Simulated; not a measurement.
# TaGeI: what a guessed cell relaxes into

Aim: relax a trial structure of TaGeI and see where it ends.

Method: DFT PBE, scalar-relativistic, plane waves, PAW.

### Step 1. The starting structure

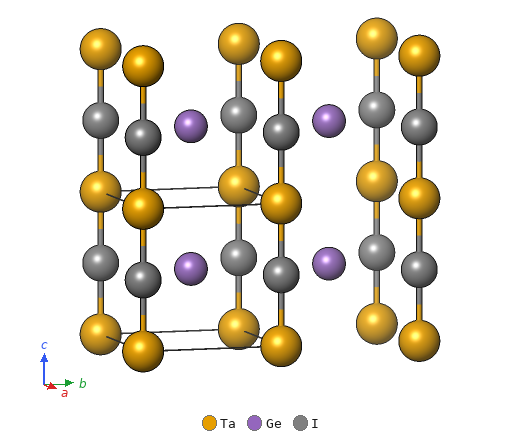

Start, viewed slightly off an axis; tantalum amber, germanium purple, iodine grey. 1×2×2 cells are drawn. Atoms on the faces are drawn again on the opposite ones.

As a file:

```
Ta Ge I
1.0
     4.55034    0.00000    0.00000
     0.00000    4.55034    0.00000
     0.00000    0.00000    4.52644
Ta Ge I
1 1 1
Direct
  0.00000 0.00000 0.00000
  0.50000 0.50000 0.50000
  0.00000 0.00000 0.50000
```

The cell is invented: random cell by space group and Wyckoff sites (P4/mmm, No. 123). Lengths come from tabulated atomic sizes and are only a guess.

### Step 2. Probe: one point on a coarse mesh

Contents of input.yaml:

```yaml
crystal:
  lattice:
    - [4.5503413, 0.0, 0.0]
    - [0.0, 4.5503413, 0.0]
    - [0.0, 0.0, 4.52643649]
  atoms:
    - { symbol: Ta, position: [0.0, 0.0, 0.0] }
    - { symbol: Ge, position: [0.5, 0.5, 0.5] }
    - { symbol: I, position: [0.0, 0.0, 0.5] }
basis:
  ecutwfc: 420
kpoints:
  mp_grid: { grid: [4, 4, 4] }
hamiltonian:
  xc: pbe
scf:
  occupations: { method: gaussian, width: 0.1 }
  lower_state_search: "off"
output:
  forces: true
  stress: true
  eigenvalues: true
```

Launch:

```
dft run input.yaml --threads 1 --pin off --max-ram 2048MiB --backend cpu --events-out ev --progress --plain --runs-dir out
```

Standard output, cut to the lines that bear on the results:

```text
Warning: RAYON_NUM_THREADS=1 ignored (pool sized by the plan → 1); use --threads N
[...]
Pseudopotentials: kind: paw
Pseudopotential: Ta, paw, valence charge 13, recommended cutoff 420 eV (normal), Ta.paw
Pseudopotential: Ge, paw, valence charge 14, recommended cutoff 420 eV (normal), Ge.paw
Pseudopotential: I, paw, valence charge 17, recommended cutoff 420 eV (normal), I.paw
Functional definition: PBE
[...]
Crystal: 3 atoms, lattice volume = 93.723 Å³
Basis set: ecut = 420 eV, 1839 PW (Γ), exchange–correlation on 64×64×64 points (8 copies of the dense FFT grid, shifted against one another)
Bands: 27, of which v1, the nominal top of the filled ones, is band 22 counted from 1 (21 counted from 0)
Symmetry: 16 space group operations
[...]
SCF iter   8: F=-21731.824551 eV  HF=-21731.824551 eV  |F-HF|=4.98e-8  |Δ(HF+E_count)|=   1.10e-7  Δρ=5.21e-6  dr2=7.52e-8  ethr=2.27e-10  ⟨swp⟩=7.3  Hψ=2223  notcnv=0
[...]
SCF converged after 8 iterations
Free energy (F): -21731.824551 eV
[...]
E sigma→0 (E₀):  -21731.817766 eV
Entropy (-TS):   -0.013571 eV (-4.524 meV/atom)
Fermi energy:    8.706128 eV
[...]
--- Forces (eV/Å), atoms counted from 1 ---
  atom   1  Ta    -0.00000000    -0.00000000     0.00000000
  atom   2  Ge     0.00000000     0.00000000     0.00000000
  atom   3  I      0.00000000     0.00000000     0.00000000
[...]
--- Stress (GPa, compression-positive) ---
       -5.864747       0.000000       0.000000
        0.000000      -5.864747       0.000000
        0.000000       0.000000      61.479321
  P = ⅓ Tr σ = 16.5833 GPa (165.833 kbar)
--- Band table (eV; the first three rows and the last of 18) ---
[... band rows left out ...]
[...]
```

Run time: 3.7 s. Hardware: 1 thread of Intel Xeon Platinum 8375C at 2.90GHz (Ice Lake), shared host; peak memory 0.45 GiB.

Read-out: pressure 16.6 GPa, largest force 0.00 eV/Å, gap on this mesh none (metal). A cheap, loose relaxation comes first.

### Step 3. A loose first relaxation

input.yaml, as its differences from that of step 2:

```diff
@@ -22 +22,6 @@
   eigenvalues: true
+relax:
+  adjacent_minimum: "off"
+  f_tol: 0.04
+  max_steps: 70
+  cell: { stress_tol: 0.4 }
```

Launch:

```
dft run input.yaml --threads 1 --pin off --max-ram 2048MiB --backend cpu --events-out ev --progress --plain --runs-dir out
```

Standard output:

```text
Warning: RAYON_NUM_THREADS=1 ignored (pool sized by the plan → 1); use --threads N
Engine: dft, x86_64-unknown-linux-gnu
[... 5 set-up lines as earlier in the session ...]
  parameter kappa = 0.804
  parameter beta = 0.06672455060314922
  exchange = pbe_x(kappa = kappa, mu = beta*pi^2/3)
  correlation = pbe_c(beta = beta)
Crystal: 3 atoms, lattice volume = 93.723 Å³
Basis set: ecut = 420 eV, 1839 PW (Γ), exchange–correlation on 64×64×64 points (8 copies of the dense FFT grid, shifted against one another)
Bands: 27, of which v1, the nominal top of the filled ones, is band 22 counted from 1 (21 counted from 0)
[... 1 set-up line as earlier in the session ...]
Space group: P4/mmm (ITA 123), of the structure as read, at distance tolerance 4.5e-5 Å
k-points: 18 of 64
Non-local potential: Ta, projectors of the file, l = 0: 3, l = 1: 2, l = 2: 2, l = 3: 1
Non-local potential: Ge, projectors of the file, l = 0: 2, l = 1: 2, l = 2: 3, l = 3: 1
Non-local potential: I, projectors of the file, l = 0: 2, l = 1: 2, l = 2: 2, l = 3: 2
PAW form: soft (Blöchl's): semilocal exchange-correlation on the pseudo side does not see the compensation charge
PAW one-centre angular grid: Ta, 590 points (default); XC on 64 Gauss nodes
PAW one-centre angular grid: Ge, 590 points (default); XC on 64 Gauss nodes
PAW one-centre angular grid: I, 590 points (default); XC on 64 Gauss nodes
Initial density: superposition of atomic densities (neutral atoms: chi_scale 0, normalization atom), corrected by the library's trained network
Initial wavefunctions: pseudopotential atomic-orbital guess
Functional: x = pbe(κ = 0.804, μ = 0.2195149727645171), c = pbe(β = 0.06672455060314922)
SCF iter   1: F=—  HF=-21731.855120 eV  |F-HF|=—  |Δ(HF+E_count)|=         —  Δρ=8.80e-3  dr2=1.63e-1  ethr=1.77e-3  ⟨swp⟩=6.3  Hψ=2418  notcnv=0
preconditioner: auto → Resta (q_TF=auto, 2.405 Å⁻¹)  ε∞=7.8  [insulator: Δε(μ)=0.116 eV  Ē_g=5.502 eV  σ=0.100 eV  W_gap=0.59  n_scr=26 (ndim 8)  ℏωp=14.4 eV  f_vac=0.000  D(μ)=2.29/eV (n_scr^D=18)  ε∞_Penn≈7.8]
SCF iter   2: F=—  HF=-21731.831165 eV  |F-HF|=—  |Δ(HF+E_count)|=   2.40e-2  Δρ=4.51e-3  dr2=3.93e-2  ethr=3.70e-4  ⟨swp⟩=1.4  Hψ=672  notcnv=0
SCF iter   3: F=—  HF=-21731.824671 eV  |F-HF|=—  |Δ(HF+E_count)|=   6.49e-3  Δρ=1.05e-3  dr2=1.75e-3  ethr=8.94e-5  ⟨swp⟩=2.0  Hψ=635  notcnv=0
SCF iter   4: F=—  HF=-21731.824585 eV  |F-HF|=—  |Δ(HF+E_count)|=   8.66e-5  Δρ=3.85e-4  dr2=2.04e-4  ethr=3.98e-6  ⟨swp⟩=2.0  Hψ=722  notcnv=0
SCF iter   5: F=—  HF=-21731.824511 eV  |F-HF|=—  |Δ(HF+E_count)|=   7.37e-5  Δρ=1.92e-4  dr2=9.03e-5  ethr=4.63e-7  ⟨swp⟩=2.0  Hψ=725  notcnv=0
SCF iter   6: F=—  HF=-21731.824551 eV  |F-HF|=—  |Δ(HF+E_count)|=   3.95e-5  Δρ=6.04e-5  dr2=6.30e-6  ethr=2.05e-7  ⟨swp⟩=2.5  Hψ=704  notcnv=0
SCF iter   7: F=—  HF=-21731.824551 eV  |F-HF|=—  |Δ(HF+E_count)|=   6.39e-7  Δρ=2.02e-5  dr2=7.01e-7  ethr=1.43e-8  ⟨swp⟩=2.1  Hψ=673  notcnv=0
SCF iter   8: F=-21731.824551 eV  HF=-21731.824551 eV  |F-HF|=4.98e-8  |Δ(HF+E_count)|=   1.10e-7  Δρ=5.21e-6  dr2=7.52e-8  ethr=2.27e-10  ⟨swp⟩=7.3  Hψ=2223  notcnv=0
SCF 1 converged in 8 iterations: F = -21731.824551 eV  dr2 = 7.52e-8
relax step   1: F+E_penalty+E_count = -21731.82455124 eV  Δ(F+E_penalty+E_count) = +0.000e0 eV  max|allowed force component| = 3.425e-29 eV/Å  Δτ_max = 0.0000 Å  P = +16.583 GPa  Ω = 93.723 Å³  (8 SCF iters, dr2 threshold 1.00e-7 eV, accepted)
Crystal: 3 atoms, lattice volume = 97.164 Å³
Basis set: ecut = 420 eV, 1879 PW (Γ), exchange–correlation on 64×64×64 points (8 copies of the dense FFT grid, shifted against one another)
Initial density: handed on by an earlier stage of this run
Initial wavefunctions: those handed on with the density
iter 1 solved again at ethr=6.25e-4 eV; its pass at ethr=3.10e-3 eV (dr2=2.75e-1 eV) is discarded
SCF iter   1: F=—  HF=-21733.200018 eV  |F-HF|=—  |Δ(HF+E_count)|=         —  Δρ=1.00e-2  dr2=2.75e-1  ethr=6.25e-4  ⟨swp⟩=1.1  Hψ=3016  notcnv=0
preconditioner: auto → Kerker (q_TF=auto, 2.391 Å⁻¹)  [metal: Δε(μ)=0.054 eV  Ē_g=5.289 eV  σ=0.100 eV  W_gap=0.30  n_scr=26 (ndim 8)  ℏωp=14.1 eV  f_vac=0.000  D(μ)=2.45/eV (n_scr^D=18)]
SCF iter   2: F=—  HF=-21733.156253 eV  |F-HF|=—  |Δ(HF+E_count)|=   4.38e-2  Δρ=4.26e-3  dr2=2.21e-2  ethr=6.25e-4  ⟨swp⟩=2.2  Hψ=607  notcnv=0
SCF iter   3: F=—  HF=-21733.149592 eV  |F-HF|=—  |Δ(HF+E_count)|=   6.66e-3  Δρ=1.87e-3  dr2=4.56e-3  ethr=5.02e-5  ⟨swp⟩=2.0  Hψ=654  notcnv=0  defer=1
SCF iter   4: F=—  HF=-21733.148331 eV  |F-HF|=—  |Δ(HF+E_count)|=   1.26e-3  Δρ=4.91e-4  dr2=3.09e-4  ethr=1.04e-5  ⟨swp⟩=2.2  Hψ=819  notcnv=0  defer=2
SCF iter   5: F=—  HF=-21733.148179 eV  |F-HF|=—  |Δ(HF+E_count)|=   1.53e-4  Δρ=2.22e-4  dr2=7.39e-5  ethr=7.02e-7  ⟨swp⟩=2.0  Hψ=727  notcnv=0  defer=2
SCF iter   6: F=—  HF=-21733.148175 eV  |F-HF|=—  |Δ(HF+E_count)|=   3.37e-6  Δρ=8.65e-5  dr2=1.82e-5  ethr=1.68e-7  ⟨swp⟩=2.0  Hψ=705  notcnv=0  defer=2
SCF iter   7: F=—  HF=-21733.148175 eV  |F-HF|=—  |Δ(HF+E_count)|=   2.28e-7  Δρ=2.22e-5  dr2=7.37e-7  ethr=4.13e-8  ⟨swp⟩=1.7  Hψ=564  notcnv=0  defer=2
SCF iter   8: F=-21733.148175 eV  HF=-21733.148175 eV  |F-HF|=1.72e-8  |Δ(HF+E_count)|=   4.26e-7  Δρ=6.54e-6  dr2=9.18e-8  ethr=6.82e-10  ⟨swp⟩=7.8  Hψ=2166  notcnv=0
SCF 2 converged in 8 iterations: F = -21733.148175 eV  dr2 = 9.18e-8
relax step   2: F+E_penalty+E_count = -21733.14817543 eV  Δ(F+E_penalty+E_count) = -1.324e0 eV  max|allowed force component| = 1.259e-29 eV/Å  Δτ_max = 0.0000 Å  P = +6.528 GPa  Ω = 97.164 Å³  energy of the carried Pulay correction = -5.520e-4 eV  (8 SCF iters, dr2 threshold 3.00e-7 eV, accepted)
Crystal: 3 atoms, lattice volume = 91.782 Å³
Basis set: ecut = 420 eV, 1737 PW (Γ), exchange–correlation on 64×64×64 points (8 copies of the dense FFT grid, shifted against one another)
iter 1 solved again at ethr=2.30e-4 eV; its pass at ethr=3.10e-3 eV (dr2=1.01e-1 eV) is discarded
SCF iter   1: F=—  HF=-21734.011362 eV  |F-HF|=—  |Δ(HF+E_count)|=         —  Δρ=8.39e-3  dr2=1.02e-1  ethr=2.30e-4  ⟨swp⟩=1.6  Hψ=3212  notcnv=0
preconditioner: auto → Kerker (q_TF=auto, 2.414 Å⁻¹)  [metal: Δε(μ)=0.015 eV  Ē_g=5.289 eV  σ=0.100 eV  W_gap=0.08  n_scr=18 (ndim 8)  ℏωp=14.5 eV  f_vac=0.002  D(μ)=4.09/eV (n_scr^D=28)]
SCF iter   2: F=—  HF=-21733.991632 eV  |F-HF|=—  |Δ(HF+E_count)|=   1.97e-2  Δρ=4.88e-3  dr2=4.48e-2  ethr=2.30e-4  ⟨swp⟩=1.0  Hψ=486  notcnv=0
SCF iter   3: F=—  HF=-21733.979172 eV  |F-HF|=—  |Δ(HF+E_count)|=   1.25e-2  Δρ=1.12e-3  dr2=2.74e-3  ethr=1.02e-4  ⟨swp⟩=2.0  Hψ=633  notcnv=0
SCF iter   4: F=—  HF=-21733.978771 eV  |F-HF|=—  |Δ(HF+E_count)|=   4.01e-4  Δρ=3.48e-4  dr2=2.87e-4  ethr=6.22e-6  ⟨swp⟩=2.1  Hψ=809  notcnv=0
SCF iter   5: F=—  HF=-21733.978670 eV  |F-HF|=—  |Δ(HF+E_count)|=   1.01e-4  Δρ=1.91e-4  dr2=4.33e-5  ethr=6.53e-7  ⟨swp⟩=2.0  Hψ=727  notcnv=0
SCF iter   6: F=—  HF=-21733.978640 eV  |F-HF|=—  |Δ(HF+E_count)|=   2.96e-5  Δρ=7.88e-5  dr2=1.09e-5  ethr=9.84e-8  ⟨swp⟩=2.0  Hψ=709  notcnv=0
SCF iter   7: F=—  HF=-21733.978640 eV  |F-HF|=—  |Δ(HF+E_count)|=   8.98e-8  Δρ=2.43e-5  dr2=1.09e-6  ethr=2.49e-8  ⟨swp⟩=2.1  Hψ=730  notcnv=0
SCF iter   8: F=-21733.978640 eV  HF=-21733.978640 eV  |F-HF|=1.47e-8  |Δ(HF+E_count)|=   3.01e-7  Δρ=8.54e-6  dr2=1.29e-7  ethr=6.82e-10  ⟨swp⟩=7.8  Hψ=2241  notcnv=0
SCF 3 converged in 8 iterations: F = -21733.978640 eV  dr2 = 1.29e-7
relax step   3: F+E_penalty+E_count = -21733.97864027 eV  Δ(F+E_penalty+E_count) = -8.305e-1 eV  max|allowed force component| = 4.339e-30 eV/Å  Δτ_max = 0.0000 Å  P = +2.315 GPa  Ω = 91.782 Å³  energy of the carried Pulay correction = +3.912e-4 eV  (8 SCF iters, dr2 threshold 3.00e-7 eV, accepted)
[... 13 lines left out ...]
relax step   4: F+E_penalty+E_count = -21734.25079961 eV  Δ(F+E_penalty+E_count) = -2.722e-1 eV  max|allowed force component| = 2.038e-30 eV/Å  Δτ_max = 0.0000 Å  P = +2.787 GPa  Ω = 85.064 Å³  energy of the carried Pulay correction = +1.629e-3 eV  (8 SCF iters, dr2 threshold 3.00e-7 eV, accepted)
[... 13 lines left out ...]
relax step   5: F+E_penalty+E_count = -21734.31012706 eV  Δ(F+E_penalty+E_count) = -5.933e-2 eV  max|allowed force component| = 8.349e-30 eV/Å  Δτ_max = 0.0000 Å  P = +0.121 GPa  Ω = 85.689 Å³  energy of the carried Pulay correction = +1.538e-3 eV  (8 SCF iters, dr2 threshold 3.00e-7 eV, accepted)
[... 11 lines left out ...]
relax step   6: F+E_penalty+E_count = -21734.31936231 eV  Δ(F+E_penalty+E_count) = -9.235e-3 eV  max|allowed force component| = 6.396e-29 eV/Å  Δτ_max = 0.0000 Å  P = -0.450 GPa  Ω = 87.423 Å³  energy of the carried Pulay correction = +1.213e-3 eV  (6 SCF iters, dr2 threshold 3.00e-7 eV, accepted)
[... 12 lines left out ...]
relax step   7: F+E_penalty+E_count = -21734.32049906 eV  Δ(F+E_penalty+E_count) = -1.137e-3 eV  max|allowed force component| = 9.203e-30 eV/Å  Δτ_max = 0.0000 Å  P = +0.045 GPa  Ω = 86.628 Å³  energy of the carried Pulay correction = +1.357e-3 eV  (6 SCF iters, dr2 threshold 3.00e-7 eV, accepted)
[... 12 lines left out ...]
relax step   8: F+E_penalty+E_count = -21734.32741300 eV  Δ(F+E_penalty+E_count) = -6.914e-3 eV  max|allowed force component| = 8.743e-30 eV/Å  Δτ_max = 0.0000 Å  P = +0.189 GPa  Ω = 86.628 Å³  stress off target by 5.18e-1 GPa  SCF on the basis re-selected at this cell (its energy is not comparable with the rows above)  (7 SCF iters)
[... 14 lines left out ...]
relax step   9: F+E_penalty+E_count = -21734.32770515 eV  Δ(F+E_penalty+E_count) = -2.921e-4 eV  max|allowed force component| = 1.681e-29 eV/Å  Δτ_max = 0.0000 Å  P = +0.008 GPa  Ω = 86.800 Å³  energy of the carried Pulay correction = -2.733e-5 eV  (6 SCF iters, dr2 threshold 3.00e-7 eV, accepted)
iter 1 solved again at ethr=1.27e-7 eV; its pass at ethr=3.10e-3 eV (dr2=5.60e-5 eV) is discarded
SCF iter   1: F=—  HF=-21734.327721 eV  |F-HF|=—  |Δ(HF+E_count)|=         —  Δρ=5.36e-6  dr2=2.85e-9  ethr=1.27e-7  ⟨swp⟩=3.6  Hψ=3790  notcnv=0
eigensolver tolerance schedule: the retry pair's looser diagonalisation over-reported the residual by 19619.28 of it (diagonalisation noise at 4.13 of the residual, at the tolerance the schedule requests for it); recorded, not acted on — ethr = c·dr2/N_el stays at c = 1.0e-1
preconditioner: auto → Resta (q_TF=auto, 2.436 Å⁻¹)  ε∞=6.6  [insulator: Δε(μ)=0.122 eV  Ē_g=6.705 eV  σ=0.100 eV  W_gap=0.60  n_scr=20 (ndim 8)  ℏωp=15.8 eV  f_vac=0.000  D(μ)=3.09/eV (n_scr^D=28)  ε∞_Penn≈6.6]
SCF iter   2: F=—  HF=-21734.327730 eV  |F-HF|=—  |Δ(HF+E_count)|=   8.83e-6  Δρ=3.01e-6  dr2=9.88e-10  ethr=6.48e-12  ⟨swp⟩=3.9  Hψ=1328  notcnv=0
iter 3 did not close the SCF: its close was put off for the readings that it lacked (scf_convergence_deferred on its scf_iter line)
SCF iter   3: F=-21734.327730 eV  HF=-21734.327730 eV  |F-HF|=5.57e-9  |Δ(HF+E_count)|=   3.89e-8  Δρ=1.13e-6  dr2=2.46e-10  ethr=2.25e-12  ⟨swp⟩=2.0  Hψ=616  notcnv=0
iter 4 did not close the SCF: its close was put off for the readings that it lacked (scf_convergence_deferred on its scf_iter line)
SCF iter   4: F=-21734.327730 eV  HF=-21734.327730 eV  |F-HF|=8.00e-11  |Δ(HF+E_count)|=   5.52e-9  Δρ=1.68e-7  dr2=1.40e-11  ethr=1.00e-12  ⟨swp⟩=2.0  Hψ=652  notcnv=0
iter 5 did not close the SCF: its close was put off for the readings that it lacked (scf_convergence_deferred on its scf_iter line)
SCF iter   5: F=-21734.327730 eV  HF=-21734.327730 eV  |F-HF|=7.28e-12  |Δ(HF+E_count)|=  8.37e-11  Δρ=5.08e-8  dr2=2.14e-12  ethr=1.00e-12  ⟨swp⟩=1.0  Hψ=486  notcnv=0
iter 6 did not close the SCF: its close was put off for the readings that it lacked (scf_convergence_deferred on its scf_iter line)
SCF iter   6: F=-21734.327730 eV  HF=-21734.327730 eV  |F-HF|=1.46e-11  |Δ(HF+E_count)|=  7.28e-12  Δρ=1.90e-8  dr2=2.47e-13  ethr=1.00e-12  ⟨swp⟩=1.0  Hψ=486  notcnv=0
SCF iter   7: F=-21734.327730 eV  HF=-21734.327730 eV  |F-HF|=0.00e0  |Δ(HF+E_count)|=  3.64e-12  Δρ=7.36e-9  dr2=4.70e-14  ethr=1.00e-12  ⟨swp⟩=2.8  Hψ=1462  notcnv=0
SCF 10 converged in 7 iterations: F = -21734.327730 eV  dr2 = 4.70e-14
relax step  10: F+E_penalty+E_count = -21734.32773010 eV  Δ(F+E_penalty+E_count) = -2.495e-5 eV  max|allowed force component| = 2.104e-30 eV/Å  Δτ_max = 0.0000 Å  P = +0.008 GPa  Ω = 86.800 Å³  stress off target by 9.30e-3 GPa  SCF on the basis re-selected at this cell (its energy is not comparable with the rows above)  (7 SCF iters)
basis re-selected at this cell: Δ(F+E_penalty+E_count) = -2.495e-5 eV, ΔP = +0.000 GPa vs the last step (what re-selecting the basis moved, of the pressure what is left beyond the Pulay correction that the steps carried, after the strain that the cell walked since its last selection, with what the two solves' SCF thresholds leave and, on support functions, any second-order correction that the steps lacked; it is no measure of the basis error at this ecutwfc). This SCF's stress stands 9.30e-3 GPa from its target on what of the cell is left free (relax.cell.stress_tol is 4.00e-1 GPa) and its largest allowed force component is 2.10e-30 eV/Å (relax.f_tol is 4.00e-2 eV/Å): within both
SCF converged after 7 iterations
Free energy (F): -21734.327730 eV
Harris-Foulkes:  -21734.327730 eV  (|F-HF|=0.00e0)
Internal energy: -21734.312261 eV  (E = F + TS)
E sigma→0 (E₀):  -21734.319996 eV
Entropy (-TS):   -0.015469 eV (-5.156 meV/atom)
Fermi energy:    9.942591 eV
--- Per-component energies (eV) ---
  E_band       = -730.209469
  E_kinetic    = 660.986020
  E_local      = -5492.146162  (includes V_loc(G=0)·N_el)
  E_nonlocal   = 336.764111
  E_hartree    = 2493.029621
  E_xc         = -418.142352
  E_vxc        = -391.886560  (∫ρ·V_xc dr)
  E_paw        = -15226.048400  (= ΣΔE_a)
  E_vpaw       = -829.986573  (= ΣTr[D̂ρ^β])
  E_aug_tail   = 0.000446  (compensation charges beyond the density's cutoff)
  E_ewald      = -4088.755544
  E_smearing   = -0.015469  (= −TS)
  E_closure    = 0.000000  (closes the sum)
  Σ components = -21734.327730   (vs F -21734.327730, Δ=0.00e0)
--- Forces (eV/Å), atoms counted from 1 ---
  atom   1  Ta     0.00000000     0.00000000     0.00000000
  atom   2  Ge     0.00000000     0.00000000     0.00000000
  atom   3  I     -0.00000000     0.00000000     0.00000000
  max |Σ_I F_I| component: 3.16e-30 eV/Å
--- Stress (GPa, compression-positive) ---
        0.009303       0.000000       0.000000
        0.000000       0.009303       0.000000
        0.000000       0.000000       0.005826
  P = ⅓ Tr σ = 0.0081 GPa (0.081 kbar)
--- Band table (eV; the first three rows and the last of 18) ---
  k-point 0: bands = ["-59.0200", "-37.6969", "-37.6964", "-37.6675", "-37.6424", "-37.6424", "-25.6054", "-25.4302", "-25.4302", "-15.3007", "-15.2909", "-15.2283", "-15.2283", "-15.2227", "-6.3226", "2.6159", "4.0504", "4.6139", "4.6139", "7.5460", "9.0985", "9.6785", "9.6785", "10.6375", "10.8649", "11.0726", "12.9901"]
  k-point 1: bands = ["-59.0199", "-37.6969", "-37.6964", "-37.6696", "-37.6424", "-37.6424", "-25.6013", "-25.4298", "-25.4298", "-15.3007", "-15.2909", "-15.2283", "-15.2283", "-15.2226", "-6.1610", "2.6340", "2.9561", "4.4751", "4.4751", "7.5573", "9.2094", "10.2392", "10.2392", "10.7772", "11.0899", "12.5539", "12.9897"]
  k-point 2: bands = ["-59.0198", "-37.6969", "-37.6964", "-37.6717", "-37.6424", "-37.6424", "-25.5972", "-25.4295", "-25.4295", "-15.3007", "-15.2909", "-15.2283", "-15.2283", "-15.2225", "-5.9842", "1.9748", "2.8695", "4.3495", "4.3495", "7.0895", "9.3387", "10.9545", "10.9545", "11.1075", "12.1569", "12.2969", "13.7024"]
  k-point 17: bands = ["-59.0193", "-37.6970", "-37.6951", "-37.6710", "-37.6427", "-37.6427", "-25.5944", "-25.4433", "-25.4433", "-15.3123", "-15.2834", "-15.2294", "-15.2294", "-15.2162", "-5.0473", "1.7666", "2.4693", "2.4693", "2.7242", "8.1401", "10.4750", "10.4750", "10.7007", "10.7007", "11.5796", "11.6877", "12.1701"]
--- Relaxed structure (8 steps of the walk, 8 accepted, 2 SCFs on fresh bases) ---
  F+E_penalty+E_count = -21734.32773010 eV   max|allowed force component| = 2.104e-30 eV/Å   (the final SCF, on the basis selected at the relaxed cell)
  cell:  # Å, volume = 86.8002 Å³
    - [4.056126374969706, -6.812891373544846e-34, 0.0]
    - [-6.812891373544846e-34, 4.056126374969706, 0.0]
    - [0.0, 0.0, 5.275916547680245]
  atoms:
    - { symbol: Ta, position: [9.065696914835115e-36, 1.1435453555187153e-36, 0.0] }
    - { symbol: Ge, position: [0.49999999999999994, 0.49999999999999994, 0.49999999999999994] }
    - { symbol: I, position: [-4.202184740159133e-35, -5.0150663784194244e-36, 0.49999999999999994] }
```

It took 30 s on 1 thread of Intel Xeon Platinum 8375C at 2.90GHz (Ice Lake), shared host; peak memory 0.47 GiB.

The steps of the relaxation:

```csv
step,energy from step 1 (eV/cell),largest force component (eV/Å),pressure (GPa),volume (Å³)
1,0.0000,0.0000,16.58,93.72
2,-1.3236,0.0000,6.53,97.16
3,-2.1541,0.0000,2.32,91.78
4,-2.4262,0.0000,2.79,85.06
5,-2.4856,0.0000,0.12,85.69
6,-2.4948,0.0000,-0.45,87.42
7,-2.4959,0.0000,0.05,86.63
8,-2.5029,0.0000,0.19,86.63
9,-2.5032,0.0000,0.01,86.80
10,-2.5032,0.0000,0.01,86.80
```

Step 1 is the start. Steps 8, 10 each repeat the geometry before them on a plane-wave basis chosen anew, so the energy can jump there without any move.

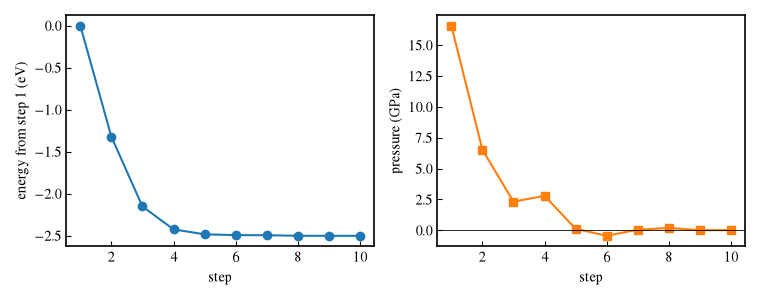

Energy and pressure along the relaxation.

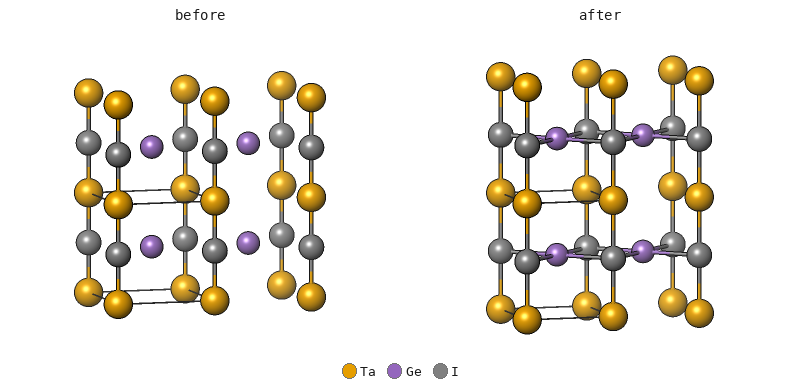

The structure before (left) and after (right) the relaxation, drawn at the same scale.

|  | before | after | change |
| --- | --- | --- | --- |
| a (Å) | 4.550 | 4.056 | -10.9 % |
| b (Å) | 4.550 | 4.056 | -10.9 % |
| c (Å) | 4.526 | 5.276 | +16.6 % |
| volume (Å³/atom) | 31.24 | 28.93 | -7.4 % |
| shortest distance (Å) | 2.263 | 2.638 | +16.6 % |
| space group (0.01 Å) | P4/mmm | P4/mmm | same |

Forces and stress were held to the start's 16 operations: a distortion of lower symmetry was not tested.

(Continued in part 2 of 2.)
